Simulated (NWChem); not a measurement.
**InNH2Cl: property calculation (part 2 of 2)**

The same run, continued: InNH2Cl, multiplicity 2, SMILES [NH2][In][Cl]; PBE0/SBKJC-VDZ, UKS, core potentials SBKJC-VDZ (NWChem 7.3.0). The geometry comes from this level: PBE0-D4/def2-TZVP.

Geometry of the input (Å):
```
N  -0.1426  0.8086  -0.4939
In -0.4116  -1.2178  -0.1533
Cl 1.3915  -2.2115  1.0187
H  -0.9997  1.2838  -0.7567
H  0.2123  1.2632  0.3438
```

## Log, continued
```
   convergence    iter        energy       DeltaE   RMS-Dens  Diis-err    time
 ---------------- ----- ----------------- --------- --------- ---------  ------
 d= 0,ls=0.0,diis     1   -215.1000600157 -2.96D+02  2.00D-02  8.85D-02     1.0
                                                     1.38D-02  8.84D-02
 d= 0,ls=0.0,diis     2   -215.0095170731  9.05D-02  7.71D-03  2.78D-01     1.7
                                                     9.12D-03  2.52D-01
 d= 0,ls=0.0,diis     3   -215.1699896092 -1.60D-01  2.13D-03  7.40D-03     2.4
                                                     2.35D-03  7.95D-03
 d= 0,ls=0.0,diis     4   -215.1736971756 -3.71D-03  1.09D-03  1.86D-03     3.1
                                                     8.35D-04  1.68D-03
 d= 0,ls=0.0,diis     5   -215.1750398530 -1.34D-03  1.70D-04  7.50D-05     3.8
                                                     1.26D-04  7.99D-05
  Resetting Diis
 d= 0,ls=0.0,diis     6   -215.1750695417 -2.97D-05  1.18D-04  7.25D-06     4.6
                                                     5.76D-05  5.58D-06
 d= 0,ls=0.0,diis     7   -215.1750748566 -5.31D-06  2.25D-05  3.03D-07     5.4
                                                     1.78D-05  2.85D-07
 d= 0,ls=0.0,diis     8   -215.1750752481 -3.92D-07  7.01D-06  1.66D-07     6.2
                                                     6.86D-06  1.51D-07
 d= 0,ls=0.0,diis     9   -215.1750753403 -9.22D-08  7.70D-06  2.29D-08     6.9
                                                     8.11D-06  1.66D-08
 d= 0,ls=0.0,diis    10   -215.1750753896 -4.93D-08  1.46D-06  9.54D-10     7.7
                                                     3.34D-06  4.11D-09
 d= 0,ls=0.0,diis    11   -215.1750753941 -4.50D-09  1.33D-06  2.83D-09     8.5
                                                     7.40D-07  1.18D-09

         Total DFT energy =     -215.175075394117
      One electron energy =     -535.277008519565
           Coulomb energy =      262.418520296467
    Exchange-Corr. energy =      -22.763068289191
 Nuclear repulsion energy =       80.446481118172

 Numeric. integr. density =       35.000000095856

     Total iterative time =      8.3s

     ---------------------------------------------
      Total Density - Mulliken Population Analysis
     ---------------------------------------------

    Atom       Charge   Shell Charges
 -----------   ------   -------------------------------------------------------
    1 N    5     5.78   1.24  2.98  0.39  1.17
    2 In  21    20.40   0.84  3.41  1.14  2.55  0.75  0.62  0.70  0.33  6.17  2.99  0.91
    3 Cl   7     7.36   1.51  3.78  0.45  1.63
    4 H    1     0.73   0.45  0.28
    5 H    1     0.72   0.45  0.27

     --------------------------------------------
      Spin Density - Mulliken Population Analysis
     --------------------------------------------

    Atom       Charge   Shell Charges
 -----------   ------   -------------------------------------------------------
    1 N    5     0.27   0.01  0.22 -0.00  0.04
    2 In  21     0.64   0.01  0.01 -0.01 -0.00  0.12  0.11  0.29  0.11 -0.01 -0.00  0.01
    3 Cl   7     0.11   0.00  0.10 -0.00  0.01
    4 H    1    -0.01  -0.00 -0.00
    5 H    1    -0.00  -0.00  0.00

     -------------------------------------------
      Total Density - Lowdin Population Analysis
     -------------------------------------------

    Atom       Charge   Shell Charges
 -----------   ------   -------------------------------------------------------
    1 N    5     5.67   0.96  2.73  0.45  1.52
    2 In  21    20.51   0.91  3.23  1.03  2.66  0.65  0.65  0.65  0.58  5.67  3.34  1.13
    3 Cl   7     7.30   1.25  3.48  0.64  1.94
    4 H    1     0.76   0.44  0.32
    5 H    1     0.76   0.44  0.32

     ------------------------------------------
      Spin Density - Lowdin Population Analysis
     ------------------------------------------

    Atom       Charge   Shell Charges
 -----------   ------   -------------------------------------------------------
    1 N    5     0.24   0.01  0.21  0.00  0.02
    2 In  21     0.66   0.01  0.01  0.01  0.00  0.12  0.14  0.21  0.14 -0.01  0.00  0.02
    3 Cl   7     0.11   0.00  0.10  0.00  0.00
    4 H    1    -0.00  -0.00 -0.00
    5 H    1     0.00  -0.00  0.00

   alpha - beta orbital overlaps
   -----------------------------

   alpha      1      2      3      4      5      6      7      8      9     10
    beta      1      2      3      4      5      6      7      9      8     10
 overlap   1.000  0.999  0.969  0.970  0.999  0.999  0.960  0.984  0.945  0.999

   alpha     11     12     13     14     15     16     17     18     19     20
    beta     11     12     13     14     15     16     17     18     19     20
 overlap   0.999  1.000  0.994  0.986  0.987  0.991  0.976  0.993  0.999  0.986

   alpha     21     22     23     24     25     26     27     28     29     30
    beta     21     22     23     24     25     26     27     28     29     30
 overlap   0.983  0.996  1.000  0.990  0.998  0.988  0.958  0.948  0.987  0.973

   alpha     31     32     33     34     35     36     37     38     39     40
    beta     31     32     33     34     35     36     37     38     39     40
 overlap   0.993  0.990  0.994  0.996  0.998  0.998  0.998  0.999  1.000  1.000

   alpha     41     42     43     44     45     46     47     48     49     50
    beta     41     42     43     44     45     46     47     48     49     50
 overlap   0.996  0.996  1.000  1.000  1.000  1.000  1.000  1.000  1.000  1.000

   alpha     51
    beta     51
 overlap   1.000

     --------------------------
     Expectation value of S2:
     --------------------------
      <S2> =      0.7569 (Exact =     0.7500)

 center of mass
 --------------
 x =  -0.01624143 y =  -2.31669954 z =   0.12161062

 moments of inertia (a.u.)
 ------------------
         524.747179006143         194.266568019931        -209.740305895263
         194.266568019931         467.506207750452         179.890016693942
        -209.740305895263         179.890016693942         689.324931856542

     Multipole analysis of the density
     ---------------------------------

     L   x y z        total         alpha         beta         nuclear
     -   - - -        -----         -----         ----         -------
     0   0 0 0      0.000000    -18.000000    -17.000000     35.000000

     1   1 0 0     -1.489892      0.140121     -0.867508     -0.762504
     1   0 1 0      0.719670     34.073786     31.773967    -65.128083
     1   0 0 1     -0.280042     -0.788650     -1.436298      1.944906

     2   2 0 0    -32.478449    -51.419665    -46.258408     65.199623
     2   1 1 0      3.261825     22.710071     25.571122    -45.019368
     2   1 0 1     -1.085916    -23.640620    -21.831210     44.385914
     2   0 2 0    -33.830230   -151.181759   -139.379020    256.730548
     2   0 1 1      4.500297     27.630382     28.234401    -51.364485
     2   0 0 2    -31.674683    -34.669216    -31.531395     34.525928

          -------------
          Dipole Moment
          -------------

 Center of charge (in au) is the expansion point
         X =      -0.0217858 Y =      -1.8608024 Z =       0.0555687

   Dipole moment        1.6781321699 A.U.
             DMX       -1.4898922586 DMXEFC        0.0000000000
             DMY        0.7196699515 DMYEFC        0.0000000000
             DMZ       -0.2800424936 DMZEFC        0.0000000000
   -EFC- dipole         0.0000000000 A.U.
   Total dipole         1.6781321699 A.U.

   Dipole moment        4.2654187559 Debye(s)
             DMX       -3.7869570097 DMXEFC        0.0000000000
             DMY        1.8292323837 DMYEFC        0.0000000000
             DMZ       -0.7118023992 DMZEFC        0.0000000000
   -EFC- dipole         0.0000000000 DEBYE(S)
   Total dipole         4.2654187559 DEBYE(S)

 1 a.u. = 2.541766 Debyes

          -----------------
          Quadrupole Moment
          -----------------

 Center of charge (in au) is the expansion point
         X =      -0.0217858 Y =      -1.8608024 Z =       0.0555687

 < R**2 > = 330.479749 a.u.  ( 1 a.u. = 0.280023 10**(-16) cm**2 )
 ( also called diamagnetic susceptibility )

   Second moments in atomic units

   Component  Electronic+nuclear     Point charges             Total
  --------------------------------------------------------------------------
      XX          -32.5433665448          0.0000000000        -32.5433665448
      YY          -31.1519033606          0.0000000000        -31.1519033606
      ZZ          -31.6435600120          0.0000000000        -31.6435600120
      XY            0.5051080742          0.0000000000          0.5051080742
      XZ           -1.0092255311          0.0000000000         -1.0092255311
      YZ            3.9392024103          0.0000000000          3.9392024103

   Second moments in buckingham(s)

   Component  Electronic+nuclear     Point charges             Total
  --------------------------------------------------------------------------
      XX          -43.7679316431          0.0000000000        -43.7679316431
      YY          -41.8965375006          0.0000000000        -41.8965375006
      ZZ          -42.5577719393          0.0000000000        -42.5577719393
      XY            0.6793254051          0.0000000000          0.6793254051
      XZ           -1.3573185182          0.0000000000         -1.3573185182
      YZ            5.2978766528          0.0000000000          5.2978766528

   Quadrupole moments in atomic units

   Component  Electronic+nuclear     Point charges             Total
  --------------------------------------------------------------------------
      XX           -1.1456348585          0.0000000000         -1.1456348585
      YY            0.9415599178          0.0000000000          0.9415599178
      ZZ            0.2040749407          0.0000000000          0.2040749407
      XY            0.7576621112          0.0000000000          0.7576621112
      XZ           -1.5138382966          0.0000000000         -1.5138382966
      YZ            5.9088036154          0.0000000000          5.9088036154

   Quadrupole moments in buckingham(s)

   Component  Electronic+nuclear     Point charges             Total
  --------------------------------------------------------------------------
      XX           -1.5407769231          0.0000000000         -1.5407769231
      YY            1.2663142906          0.0000000000          1.2663142906
      ZZ            0.2744626325          0.0000000000          0.2744626325
      XY            1.0189881077          0.0000000000          1.0189881077
      XZ           -2.0359777773          0.0000000000         -2.0359777773
      YZ            7.9468149792          0.0000000000          7.9468149792

 1 a.u. = 1.344911 Buckinghams = 1.344911 10**(-26) esu*cm**2

          ----------------------------
          Mulliken population analysis
          ----------------------------

 Alpha Spin S,P,D,... shell population
 --------------------------------
    Atom          S        P        D
 --------------------------------------------------------------------------------------
     1 N      0.82095   2.20348   0.00000
     2 In     1.91680   3.56390   5.03709
     3 Cl     0.97812   2.75745   0.00000
     4 H      0.36024   0.00000   0.00000
     5 H      0.36198   0.00000   0.00000

          ----- Alpha Spin gross population on atoms ----

              1  N    7.0     3.02443
              2  In  49.0    10.51778
              3  Cl  17.0     3.73557
              4  H    1.0     0.36024
              5  H    1.0     0.36198

 Beta Spin  S,P,D,... shell population
 --------------------------------
    Atom          S        P        D
 --------------------------------------------------------------------------------------
     1 N      0.81106   1.94766   0.00000
     2 In     1.50920   3.33844   5.03442
     3 Cl     0.98099   2.64615   0.00000
     4 H      0.36954   0.00000   0.00000
     5 H      0.36254   0.00000   0.00000

          ----- Beta Spin  gross population on atoms ----

              1  N    7.0     2.75872
              2  In  49.0     9.88206
              3  Cl  17.0     3.62714
              4  H    1.0     0.36954
              5  H    1.0     0.36254

 Total      S,P,D,... shell population
 --------------------------------
    Atom          S        P        D
 --------------------------------------------------------------------------------------
     1 N      1.63201   4.15114   0.00000
     2 In     3.42599   6.90234  10.07151
     3 Cl     1.95911   5.40360   0.00000
     4 H      0.72978   0.00000   0.00000
     5 H      0.72452   0.00000   0.00000

          ----- Total      gross population on atoms ----

              1  N    7.0     5.78315
              2  In  49.0    20.39984
              3  Cl  17.0     7.36271
              4  H    1.0     0.72978
              5  H    1.0     0.72452

          ----- Atomic spin population -----

              1  N    7.0     0.26571
              2  In  49.0     0.63573
              3  Cl  17.0     0.10842
              4  H    1.0    -0.00930
              5  H    1.0    -0.00056

          ----- Bond indices -----
  1- 1   0.00000  1- 2   0.93002  1- 3   0.04016  1- 4   0.88617  1- 5   0.88295
  2- 1   0.93002  2- 2   0.00000  2- 3   0.87666  2- 4   0.01178  2- 5   0.01397
  3- 1   0.04016  3- 2   0.87666  3- 3   0.00000  3- 4   0.00228  3- 5   0.00132
  4- 1   0.88617  4- 2   0.01178  4- 3   0.00228  4- 4   0.00000  4- 5  -0.00253
  5- 1   0.88295  5- 2   0.01397  5- 3   0.00132  5- 4  -0.00253  5- 5   0.00000

 Large bond indices
 ------------------
  1   N -  2   In   0.93002
  1   N -  4   H    0.88617
  1   N -  5   H    0.88295
  2   In-  3   Cl   0.87666

                                                                Free electrons             Valency
                              Number of         Sum of          + Bond indices         - Bond indices
                Valency     Free electrons    Bond indices     =Mulliken charge     = Net spin population
     1  N       2.80312        3.04386          2.73929           5.78315                 0.06383
     2  In      2.34211       18.56741          1.83243          20.39984                 0.50968
     3  Cl      0.93461        6.44230          0.92041           7.36271                 0.01420
     4  H       0.89781       -0.16792          0.89770           0.72978                 0.00011
     5  H       0.89570       -0.17119          0.89571           0.72452                -0.00000

 Task  times  cpu:        8.5s     wall:        8.5s
 Total times  cpu:        8.5s     wall:        8.5s
```

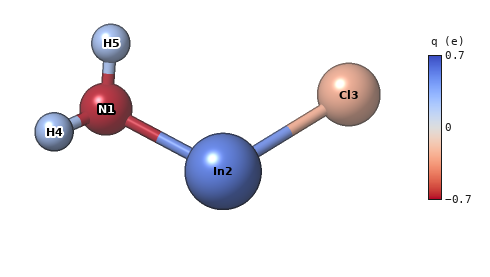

**Figure 1.** Löwdin charges, as the colour of each atom (ball-and-stick view, seen at a tilt; atoms are numbered from 1 in the order of the input). By element: N −0.67, In +0.49, Cl −0.30 and H +0.24 e.

## Summary

- outcome: converged
- total energy: −215.175075 hartree
- basis functions: 51
- ⟨S²⟩: 0.757
- dipole moment: 4.27 D
- wall time: 9 s
- peak memory: 0.12 GiB

Hardware: one thread of Intel Xeon 6975P-C (Granite Rapids). The host was shared with other jobs.
